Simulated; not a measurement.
**SnSeS (1T monolayer): the gap up the ladder of methods**

Aim: the gap of SnSeS (1T monolayer) at several levels of theory on one structure, with the time that each takes.

Calculated with an electronic-structure code; density functionals, hybrids and G0W0, plane waves, PAW.

### Step 1. The structure

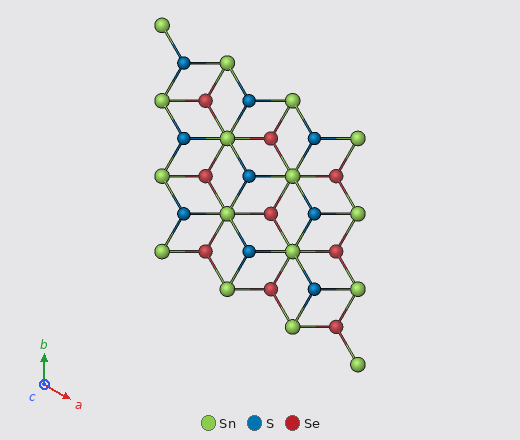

Start, viewed from above; tin green, sulfur blue, selenium red. 3×3×1 cells are drawn. Some periodic images of atoms are drawn too.

The cell holds 3 atoms: 1 Sn, 1 S and 1 Se. Its edges and angles: a = 3.697 Å, b = 3.697 Å, c = 29.300 Å, α = 90.0°, β = 90.0°, γ = 120.0°. Vacuum lies along c.

The structure was relaxed with PBEsol-D3(BJ). The runs that relaxed it are not among those shown. The Coulomb interaction is cut off across the vacuum.

The logs state that the PAW files were generated under PBE.

### Step 2. PBEsol on the 6×6×1 mesh

Levels along a band path and on the mesh show where this functional puts the band edges.

This step: DFT, PBEsol, plane waves, PAW; PAW set soft_1.

File input.yaml:

```yaml
crystal:
  lattice:
    - [3.6969576326, 0.0, 0.0]
    - [-1.8484788163, 3.2016592265, 0.0]
    - [0.0, 0.0, 29.3]
  atoms:
    - { symbol: Sn, position: [0.0, 0.0, 0.5026077827] }
    - { symbol: S, position: [0.3333333333, 0.6666666667, 0.5523910675] }
    - { symbol: Se, position: [0.6666666667, 0.3333333333, 0.4476089325] }
  periodic: [true, true, false]
kpoints:
  mp_grid: { grid: [6, 6, 1] }
  band_path:
    path:
      - [0, 0, 0]
      - [0.5, 0, 0]
      - [0.3333333333333, 0.3333333333333, 0]
      - [0, 0, 0]
    npoints: 10
hamiltonian:
  xc: pbesol
  pseudopotentials: { kind: paw, paw: { folder: soft_1 }, xc_functional: pbe }
scf:
  occupations: { method: fermi_dirac, width: 0.02 }
  n_extra_bands: 5
output:
  eigenvalues: true
  write_density: true
  write_potential: true
  elf: true
  volumetric_format: npy
```

Started as:

```sh
$ dft run input.yaml --threads 4 --pin off --max-ram 17510MiB --backend cpu --events-out ev --progress --plain --runs-dir out
```

Numbers of over 12 decimals in the logs are rounded to 6 here.

The log of the run:

```text
scf.n_extra_bands = 5 over 18 filled bands (N_el = 36.0): the run solves 23 bands
Engine: dft, aarch64-unknown-linux-gnu
Pseudopotentials: kind: paw
Pseudopotential: Sn, paw, valence charge 14, recommended cutoff 420 eV (normal), soft_1/Sn.paw
Pseudopotential: S, paw, valence charge 6, recommended cutoff 420 eV (normal), soft_1/S.paw
Pseudopotential: Se, paw, valence charge 16, recommended cutoff 420 eV (normal), soft_1/Se.paw
Functional definition: PBEsol
  exchange = pbesol_x
  correlation = pbesol_c
Crystal: 3 atoms, lattice volume = 346.806 Å³
Basis set: ecut = 420 eV, 6829 PW (Γ)
Bands: 23, of which v1, the nominal top of the filled ones, is band 18 counted from 1 (17 counted from 0)
Symmetry: 6 space group operations
Space group: P3m1 (ITA 156), of the structure as read, at distance tolerance 7.0e-5 Å
k-points: 7 of 36 (time reversal used)
Non-local potential: Sn, projectors of the file, l = 0: 2, l = 1: 2, l = 2: 2, l = 3: 1
Non-local potential: S, projectors of the file, l = 0: 2, l = 1: 2, l = 2: 1
Non-local potential: Se, projectors of the file, l = 0: 2, l = 1: 2, l = 2: 3, l = 3: 1
PAW form: soft (Blöchl's): semilocal exchange-correlation on the pseudo side does not see the compensation charge
PAW frozen core: Sn, regenerated for the run's functional, and the local potential with it (the file was generated under x = pbe(κ = 0.804, μ = 0.219515), c = pbe(β = 0.066725))
PAW frozen core: S, regenerated for the run's functional, and the local potential with it (the file was generated under x = pbe(κ = 0.804, μ = 0.219515), c = pbe(β = 0.066725))
PAW frozen core: Se, regenerated for the run's functional, and the local potential with it (the file was generated under x = pbe(κ = 0.804, μ = 0.219515), c = pbe(β = 0.066725))
PAW one-centre angular grid: Sn, 590 points (default); XC on 64 Gauss nodes
PAW one-centre angular grid: S, 110 points (default); XC on 64 Gauss nodes
PAW one-centre angular grid: Se, 590 points (default); XC on 64 Gauss nodes
Initial density: superposition of atomic densities (neutral atoms: chi_scale 0, normalization atom)
Initial wavefunctions: pseudopotential atomic-orbital guess
Functional: x = pbesol(κ = 0.804, μ = 0.123457), c = pbesol(β = 0.046)
SCF iter   1: F=—  HF=-12260.394043 eV  |F-HF|=—  |Δ(HF+E_count)|=         —  Δρ=1.57e-2  dr2=1.29e0  ethr=3.10e-3  ⟨swp⟩=17.4  Hψ=1447  notcnv=0
preconditioner: auto → none  [insulator: Δε(μ)=1.172 eV  Ē_g=15.852 eV  σ=0.020 eV  W_gap=1.00  n_scr=16 (ndim 8)  ℏωp=10.2 eV  f_vac=0.762  D(μ)=0.00/eV (n_scr^D=0)  ε∞_Penn≈1.4]
SCF iter   2: F=—  HF=-12260.118370 eV  |F-HF|=—  |Δ(HF+E_count)|=   2.76e-1  Δρ=8.18e-3  dr2=7.13e-1  ethr=3.10e-3  ⟨swp⟩=5.0  Hψ=431  notcnv=0  defer=7
SCF iter   3: F=—  HF=-12260.197579 eV  |F-HF|=—  |Δ(HF+E_count)|=   7.92e-2  Δρ=7.12e-3  dr2=1.74e0  ethr=1.98e-3  ⟨swp⟩=5.3  Hψ=317  notcnv=0  defer=7  recentre
SCF iter   4: F=—  HF=-12260.029788 eV  |F-HF|=—  |Δ(HF+E_count)|=   1.68e-1  Δρ=4.21e-3  dr2=1.88e-1  ethr=1.98e-3  ⟨swp⟩=4.4  Hψ=294  notcnv=0  defer=6
SCF iter   5: F=—  HF=-12260.008773 eV  |F-HF|=—  |Δ(HF+E_count)|=   2.10e-2  Δρ=1.78e-3  dr2=7.60e-3  ethr=5.23e-4  ⟨swp⟩=3.3  Hψ=261  notcnv=0  defer=6
SCF iter   6: F=—  HF=-12260.008027 eV  |F-HF|=—  |Δ(HF+E_count)|=   7.47e-4  Δρ=2.31e-4  dr2=2.30e-4  ethr=2.11e-5  ⟨swp⟩=3.4  Hψ=328  notcnv=0  defer=6
SCF iter   7: F=—  HF=-12260.008016 eV  |F-HF|=—  |Δ(HF+E_count)|=   1.07e-5  Δρ=8.22e-5  dr2=1.06e-5  ethr=6.40e-7  ⟨swp⟩=3.0  Hψ=288  notcnv=0  defer=6
SCF iter   8: F=—  HF=-12260.008006 eV  |F-HF|=—  |Δ(HF+E_count)|=   1.02e-5  Δρ=1.99e-5  dr2=2.45e-6  ethr=2.95e-8  ⟨swp⟩=3.1  Hψ=338  notcnv=0  defer=6
SCF iter   9: F=-12260.008005 eV  HF=-12260.008005 eV  |F-HF|=5.26e-9  |Δ(HF+E_count)|=   4.61e-7  Δρ=4.95e-6  dr2=5.33e-8  ethr=2.78e-10  ⟨swp⟩=13.4  Hψ=950  notcnv=0
SCF 1 converged in 9 iterations: F = -12260.008005 eV  dr2 = 5.33e-8
[...]
NSCF: frozen V_eff on 31 k-points
WARN: The output density's exchange-correlation potential varies sharply where the density is thin. Do not read a vacuum level from v_tot or v_xc, or from such a field of the output density. On a cell that repeats whose density bears no net charge and no dipole along the vacuum's axis use v_es (v_loc + v_h of the components); under efield.dipole_correction with no amplitude use v_es + v_field, which holds any externa [...]
SCF converged after 9 iterations
Free energy (F): -12260.008005 eV
Harris-Foulkes:  -12260.008005 eV  (|F-HF|=5.26e-9)
Internal energy: -12260.008005 eV  (E = F + TS)
E sigma→0 (E₀):  -12260.008005 eV
Fermi energy:    -5.645590 eV
--- Per-component energies (eV) ---
  E_band       = -980.390079
  E_kinetic    = 385.380316
  E_local      = -62340.086185  (includes V_loc(G=0)·N_el)
  E_nonlocal   = -170.927181
  E_hartree    = 30961.744364
  E_xc         = -296.535642
  E_vxc        = -252.460643  (∫ρ·V_xc dr)
  E_paw        = -6976.797232  (= ΣΔE_a)
  E_vpaw       = -525.779657  (= ΣTr[D̂ρ^β])
  E_aug_tail   = -0.000085  (compensation charges beyond the density's cutoff)
  E_ewald      = 26175.858400
  E_core_change = 1.355241  (= ΣΔE_core)
  E_smearing   = -0.000000  (= −TS)
  E_closure    = 0.000000  (closes the sum)
  Σ components = -12260.008005   (vs F -12260.008005, Δ=0.00e0)
--- Band table (eV; the first three rows and the last of 7) ---
  k-point 0: bands = [... 14 lower, -7.0471, -7.0471, -6.0781, -6.0781, -4.2634, -2.8130, -1.2580, -1.2580, ... 1 higher]
  k-point 1: bands = [... 14 lower, -7.5830, -7.4886, -7.2648, -6.1713, -3.6609, -2.0459, -0.9645 (-0.9646°), -0.6677, ... 1 higher]
  k-point 2: bands = [... 14 lower, -8.6083, -8.3515, -7.0431, -6.4390, -4.6533, -1.8075, -0.6120, -0.1124, ... 1 higher]
  k-point 6: bands = [... 14 lower, -9.9828, -9.7087, -7.2467, -7.0839, -4.0979, -0.7551, -0.6508, 0.7298, ... 1 higher]
  ° read free of the cell's end (the report's vacuum.weakly_bound_levels)
```

It took 5.7 s on 4 threads of Arm Neoverse V1, shared host; peak memory 0.57 GiB.

Numbers from this step:

```
filled bands                    : 18
gap                             : 0.8725 eV
valence top at                  : Γ
conduction bottom at            : M
least direct gap                : 1.368 eV
cell height                     : 29.30 Å
thickness between outer atoms   : 3.070 Å
ionisation potential (top face) : 6.234 eV
electron affinity (top face)    : 5.361 eV
```

Over mesh and path the gap is 0.872 eV, from k = Γ to k = (0.500, 0.000, 0.000). The least direct gap found is 1.368 eV, at k = (0.500, 0.000, 0.000). The program's warnings for this run: xc potential rough in thin density.

### Step 3. PBEsol+SOC on the 6×6×1 mesh

This run has two-component orbitals with spin-orbit coupling.

This step: DFT, PBEsol with spin-orbit coupling, plane waves, PAW; PAW set soft_1.

input.yaml, the sections that differ from step 2:

```yaml
kpoints:
  mp_grid: { grid: [6, 6, 1] }
  band_path:
    path: [[0.0, 0.0, 0.0], [0.5, 0.0, 0.0], [0.3333333333, 0.3333333333, 0.0]]
    npoints: 1
hamiltonian:
  xc: pbesol
  pseudopotentials: { kind: paw_fr, paw: { folder: soft_1 }, xc_functional: pbe }
scf:
  occupations: { method: fermi_dirac, width: 0.02 }
  n_extra_bands: 10
magnetization:
  noncollinear: true
  spin_orbit: true
# crystal, output: as in step 2
```

The log of the run:

```text
[...]
non-collinear run that drives no moment, with spin-orbit: no starting moment large enough to seed its density (crystal.atoms[].spin), no starting occupations that ask for one, no magnetisation constraint and no magnetic field, so the semilocal B_xc is pinned to zero
Crystal: 3 atoms, lattice volume = 346.806 Å³
Basis set: ecut = 420 eV, 6829 PW (Γ)
Bands: 46, of which v1, the nominal top of the filled ones, is band 36 counted from 1 (35 counted from 0)
Symmetry: 6 space group operations + 6 with time reversal
[...]
k-points: 7 of 36 (time reversal used)
Projection manifold: j_resolved (fully-relativistic pseudo-atomic orbitals)
[...]
Magnetization: |M| = 0.0000 μB,  M = (+0.0000, +0.0000, +0.0000) μB
Absolute magnetization: 0.0000 μB (∫|m|)
  site 0: m = (+0.0000, +0.0000, +0.0000) μB, |m| = 0.0000 μB  (R = 1.07 Å)
  site 1: m = (+0.0000, +0.0000, +0.0000) μB, |m| = 0.0000 μB  (R = 1.07 Å)
  site 2: m = (+0.0000, +0.0000, +0.0000) μB, |m| = 0.0000 μB  (R = 1.10 Å)
Free energy (F): -12262.259853 eV
[...]
Internal energy: -12262.259853 eV  (E = F + TS)
E sigma→0 (E₀):  -12262.259853 eV
Fermi energy:    -5.575393 eV
[...]
--- Band table (eV; the first three rows and the last of 7) ---
  k-point 0: bands = [... 32 lower, -6.2147, -6.2147, -5.9331, -5.9331, -4.2519, -4.2519, -2.8524, -2.8524, ... 6 higher]
  k-point 1: bands = [... 32 lower, -7.2731, -7.2189, -6.1647, -6.1581, -3.6800, -3.6357, -2.1198, -2.0453, ... 6 higher]
  k-point 2: bands = [... 32 lower, -7.0529, -7.0494, -6.4293, -6.4273, -4.6640, -4.6312, -1.8451, -1.8060, ... 6 higher]
  k-point 6: bands = [... 32 lower, -7.3064, -7.2035, -7.0835, -7.0639, -4.1280, -4.0569, -0.8596, -0.7541, ... 6 higher]
  ° read free of the cell's end (the report's vacuum.weakly_bound_levels)
[key lines of the parts left out:]
SCF converged after 9 iterations
```

It took 25 s on 4 threads; peak memory 1.4 GiB; 77 s of CPU time.

Numbers from this step:

| Item | Value |
| --- | --- |
| gap | 0.7373 eV |
| valence top at | Γ |
| conduction bottom at | M |
| least direct gap | 1.364 eV |
| cell height | 29.30 Å |
| thickness between outer atoms | 3.070 Å |
| ionisation potential (top face) | 6.091 eV |
| electron affinity (top face) | 5.354 eV |

Over mesh and listed points the gap is 0.737 eV, from k = Γ to k = (0.500, 0.000, 0.000). The least direct gap found is 1.364 eV, at k = (0.500, 0.000, 0.000). PBEsol+SOC against PBEsol: 0.737 − 0.872 = −0.135 eV, with the same mesh, set of files (read in its fully relativistic form for the spin-orbit run) and cutoff, and both edges at the same k points. The spin-orbit run sees mesh and listed points alone, so its gap is an upper bound: the coupling can move an edge off these points, the more so as this crystal has no centre of inversion, and the change over the zone, its sign included where it is small, is not known. The program's warnings for this run: xc potential rough in thin density.

### Step 4. HSE06 on the 6×6×1 mesh

HSE06 mixes in a quarter of exact exchange at short range.

This step: DFT, HSE06, plane waves, PAW; PAW set soft_1.

input.yaml, the sections that differ from step 3:

```yaml
hamiltonian:
  xc: hse06
  pseudopotentials: { kind: paw, paw: { folder: soft_1 } }
scf:
  occupations: { method: fixed }
  n_extra_bands: 5
output:
  eigenvalues: true
# crystal, kpoints: as in step 3
# magnetization: removed
```

The log of the run:

```text
[...]
davidson cushion auto → on  (no smearing: the cushion is to keep the highest requested band from converging to the state above it; pin scf.eigensolver.cushion to override)
Crystal: 3 atoms, lattice volume = 346.806 Å³
Basis set: ecut = 420 eV, 6829 PW (Γ)
Bands: 23, of which v1, the nominal top of the filled ones, is band 18 counted from 1 (17 counted from 0)
[... 1 set-up line left out ...]
[...]
k-points: 7 of 36 (time reversal used)
[...]
k-point 0: bands = [... 14 lower, -7.7053, -7.7053, -6.6124, -6.6124, -3.9111, -2.3716, -0.7534, -0.7534, ... 1 higher]
  k-point 1: bands = [... 14 lower, -8.2747, -8.1454, -7.9158, -6.7153, -3.3021, -1.6146, -0.5187, -0.1121, ... 1 higher]
  k-point 2: bands = [... 14 lower, -9.3826, -9.1036, -7.7143, -7.0095, -4.3643, -1.3520, -0.1990, 0.4864, ... 1 higher]
  k-point 6: bands = [... 14 lower, -10.8738, -10.5569, -7.9293, -7.7144, -3.7694, -0.2754, -0.1333, 1.3828, ... 1 higher]
  the weakly bound empty levels are not read free of the cell's end (exact_exchange)
[key lines of the parts left out:]
Free energy (F): -12402.623615 eV
Fermi energy:    -6.612447 eV
```

Wall time 86 s (4 threads); peak memory 4.9 GiB.

Numbers from this step:

```
gap                             : 1.649 eV
valence top at                  : Γ
conduction bottom at            : M
least direct gap                : 2.195 eV
ionisation potential (top face) : 6.776 eV
electron affinity (top face)    : 5.128 eV
exact-exchange fraction         : 0.25
```

Over mesh and listed points the gap is 1.649 eV, from k = Γ to k = (0.500, 0.000, 0.000). The least direct gap found is 2.195 eV, at k = (0.500, 0.000, 0.000). HSE06 against PBEsol: 1.649 − 0.872 = +0.777 eV, with the same mesh, files and cutoff, and both edges at the same k points.

### Step 5. G0W0@PBEsol, 6×6×1 mesh, 511 empty bands, screening to 75 eV, PAW set soft_1 files

G0W0 replaces the xc potential by a self-energy built once from the orbitals of the start. Levels are corrected in the window of bands that the input names, at points of the mesh.

This step: G0W0 on PBEsol, plane waves, PAW; PAW set soft_1.

File input.yaml:

```yaml
crystal:
  lattice:
    - [3.6969576326, 0.0, 0.0]
    - [-1.8484788163, 3.2016592265, 0.0]
    - [0.0, 0.0, 29.3]
  atoms:
    - { symbol: Sn, position: [0.0, 0.0, 0.5026077827] }
    - { symbol: S, position: [0.3333333333, 0.6666666667, 0.5523910675] }
    - { symbol: Se, position: [0.6666666667, 0.3333333333, 0.4476089325] }
  periodic: [true, true, false]
kpoints:
  mp_grid: { grid: [6, 6, 1] }
hamiltonian:
  xc: pbesol
  pseudopotentials: { kind: paw, paw: { folder: soft_1 }, xc_functional: pbe }
scf:
  occupations: { method: fixed }
  convergence: { dr2_threshold: 1.0e-10 }
gw:
  n_empty_bands: 511
  ecut_chi: 75.0
  qp_bands: [v2, c2]
  qp_kpoints: band_edges
  screening: { model: contour_deformation }
```

The log of the run:

```text
[...]
Crystal: 3 atoms, lattice volume = 346.806 Å³
Basis set: ecut = 420 eV, 6829 PW (Γ)
Bands: 22, of which v1, the nominal top of the filled ones, is band 18 counted from 1 (17 counted from 0)
[... 1 set-up line left out ...]
[...]
k-points: 7 of 36 (time reversal used)
[...]
1    20     -2.0458    -7.8837    -3.7617   -12.3088  0.7698    -1.3697    -1.3823  root
[...]
6    17     -7.2466   -17.3655     2.2604   -14.5318  0.6965    -7.8336    -7.8199  root
     6    18     -7.0838   -17.2334     1.9904   -14.6667  0.7098    -7.6737    -7.6601  root
     6    19     -4.0978   -11.0314    -3.2207   -14.9762  0.7381    -3.3548    -3.3737  root
     6    20     -0.7550    -7.8769    -4.0416   -12.5893  0.7517    -0.0657    -0.0843  root
[key lines of the parts left out:]
SCF converged after 12 iterations
Free energy (F): -12260.008005 eV
Fermi energy:    -6.077987 eV
```

It took 7.9 min on 4 threads; peak memory 5.5 GiB; 30 min of CPU time.

This step gave:

| Item | Value |
| --- | --- |
| bands summed | 529 |
| plane waves in the screening matrix | 539 |
| G0W0 gap over the corrected points | 1.995 eV |
| k of the valence top | 0, 0, 0 |
| k of the conduction bottom | 0, -0.5, 0 |
| starting gap on the mesh | 0.8725 eV |
| Z at the valence top | 0.7291 |
| Z at the conduction bottom | 0.7532 |
| least direct G0W0 gap over the corrected points | 2.523 eV |

Over 6 of 7 irreducible mesh points the G0W0 gap is 1.995 eV, from k = Γ to k = (0.000, -0.500, 0.000). The PBEsol gap of this run on the mesh is 0.873 eV. The two states that bound the G0W0 gap lie that far apart at the start, so the correction of the gap is 1.995 − 0.873 = +1.122 eV.

### Step 6. All levels together

Each gap is the least one over the points named; times are wall times on shared hosts, not benchmarks. A G0W0 time includes the run's own self-consistent start. Runs with listed points see these and the mesh alone, so an edge that moves elsewhere is missed. Rows marked * are further runs, not shown as steps, whose inputs differ from the G0W0 step on the same start in the columns given; solver thresholds can differ too. Symmetry makes (0.500, 0.000, 0.000) and (0.000, -0.500, 0.000) one point.

```
       level   mesh       files, cutoff  bands summed, screening                          points  gap (eV)  valence top       conduction bottom  least direct gap (eV)     time
      PBEsol  6×6×1  soft_1 PAW, 420 eV                        -                   mesh and path     0.872            Γ   (0.500, 0.000, 0.000)                  1.368    5.7 s
  PBEsol+SOC  6×6×1  soft_1 PAW, 420 eV                        -          mesh and listed points     0.737            Γ   (0.500, 0.000, 0.000)                  1.364     25 s
       HSE06  6×6×1  soft_1 PAW, 420 eV                        -          mesh and listed points     1.649            Γ   (0.500, 0.000, 0.000)                  2.195     86 s
G0W0@PBEsol*  6×6×1  soft_1 PAW, 420 eV               224, 41 eV  6 of 7 irreducible mesh points     1.959            Γ  (0.000, -0.500, 0.000)                  2.518     81 s
 G0W0@PBEsol  6×6×1  soft_1 PAW, 420 eV               529, 75 eV  6 of 7 irreducible mesh points     1.995            Γ  (0.000, -0.500, 0.000)                  2.523  7.9 min
```

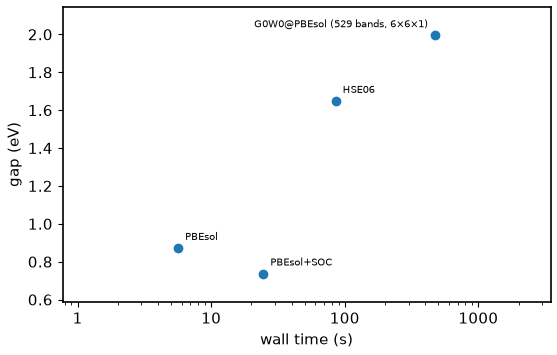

Gap against wall time for the runs shown as steps.

### Step 7. Results

| Item | Value |
| --- | --- |
| PBEsol, over mesh and path | 0.872 eV |
| PBEsol+SOC, over mesh and listed points | 0.737 eV |
| HSE06, over mesh and listed points | 1.649 eV |
| G0W0@PBEsol (529 bands, 6×6×1), over 6 of 7 irreducible mesh points | 1.995 eV |
| known limits | finite bands, screening cutoff and k mesh; no spin-orbit coupling in G0W0 |

In words: The rows run from 0.737 eV (PBEsol+SOC) to 1.995 eV (G0W0@PBEsol (529 bands, 6×6×1)). They differ in bands and screening cutoff of G0W0 and the points over which the gap was sought as well as in level, so only pairs that share these are like for like. PBEsol+SOC against PBEsol: 0.737 − 0.872 = −0.135 eV, with the same mesh, set of files (read in its fully relativistic form for the spin-orbit run) and cutoff, and both edges at the same k points. The spin-orbit run sees mesh and listed points alone, so its gap is an upper bound: the coupling can move an edge off these points, the more so as this crystal has no centre of inversion, and the change over the zone, its sign included where it is small, is not known. HSE06 against PBEsol: 1.649 − 0.872 = +0.777 eV, with the same mesh, files and cutoff, and both edges at the same k points. G0W0@PBEsol (529 bands, 6×6×1) moves the gap of its own start on the mesh by 1.995 − 0.873 = +1.122 eV, between the same two levels. Both edges that PBEsol shows over mesh and path lie at k points where levels were corrected. Levels at other points were not corrected, so a lower G0W0 gap elsewhere in the zone is not ruled out. What spin-orbit coupling does to the G0W0 levels was not computed, so no sum with the G0W0 gap is formed. For G0W0@PBEsol: from 224 bands and 41 eV to 529 bands and 75 eV the gap moves by 1.995 − 1.959 = +0.036 eV; bands and screening cutoff rise together, so their parts are not told apart. Two runs can't test a law of convergence, so the limit is not known. The G0W0 runs are scalar-relativistic. No pair of G0W0 runs that differ in the mesh alone is shown (6×6×1 is a supercell whose nearest images lie 22 Å apart), so the error from the mesh is not known here. G0W0 is shown with one set of atomic data (soft_1 PAW), so the error from the files is not known here.

[Paths, hosts, dates, memory and timing lines, banners, echoed tables and standing remarks are left out of the program output.]

[Logs are printed without paths, hosts, clocks, repeated set-up lines and the standing remarks that a program may print on its own settings, such as how far it seeks lower states.]

[Runs of the session that timed out or met a known fault of the program may be left out.]

[Cells called generated may have been cut or substituted from an entry of the Crystallography Open Database or the Materials Project.]

[Hosts, paths, dates, database ids (printed as entryN), source tags and the programs' standing remarks are cut or masked in the printed files.]
